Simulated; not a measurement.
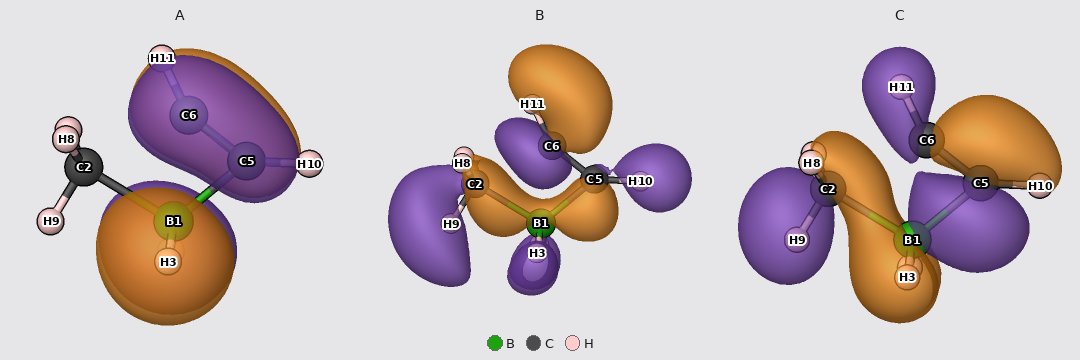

Figure. C₃H₇B. Three frontier orbitals at ±0.08 Å⁻³ᐟ² (orange and purple are the two phases), in no order.

A transition-state structure; geometry: PBE0-D4/def2-TZVP.

Theory: RKS PBE0-D4/def2-TZVPP.

```
atom    x (Å)    y (Å)    z (Å)
   B  -0.0398  -0.3538  -0.8408
   C   0.3394  -0.7458   0.8640
   H   1.0177  -0.5490  -1.3823
   H  -0.9709  -1.0841  -1.0631
   C  -0.4744   1.1999  -0.9441
   C  -0.2443   1.0790   0.2866
   H  -0.4714  -0.7828   1.5910
   H   1.2359  -0.3234   1.3169
   H   0.5702  -1.7723   0.5816
   H  -0.7826   1.8915  -1.7044
   H  -0.1799   1.4408   1.2944
```

Which picture is the HOMO−1, the HOMO and the LUMO?

Answer. C is the HOMO−1 (−8.20 eV). By Hirshfeld shares it lies mainly on C5 (about 30 %), B1 (about 20 %), C2 (about 15 %), C6 (about 10 %) and H9 (about 10 %). A is the HOMO (−7.49 eV). Its weight (Hirshfeld) is mainly on C6 (about 25 %), B1 (about 20 %), C5 (about 15 %), H3 (about 15 %) and H4 (about 15 %). B is the LUMO (−0.29 eV). Its weight (Hirshfeld) is mainly on C6 (about 30 %), C2 (about 15 %), B1 (about 10 %), C5 (about 10 %), H9 (about 10 %) and H11 (about 10 %).

What is the HOMO–LUMO gap?

Answer. 7.20 eV between the orbital energies.

The PBE0-D4/def2-TZVPP run behind this (11 atoms in its input) took 2 s on 4 threads of AMD EPYC 7R43. Launch command: `dft run in.yaml --threads 4 --pin off --events-out ev --progress --plain --max-ram 9574MiB`. The host was shared, so the time is rough. The program was a development build.
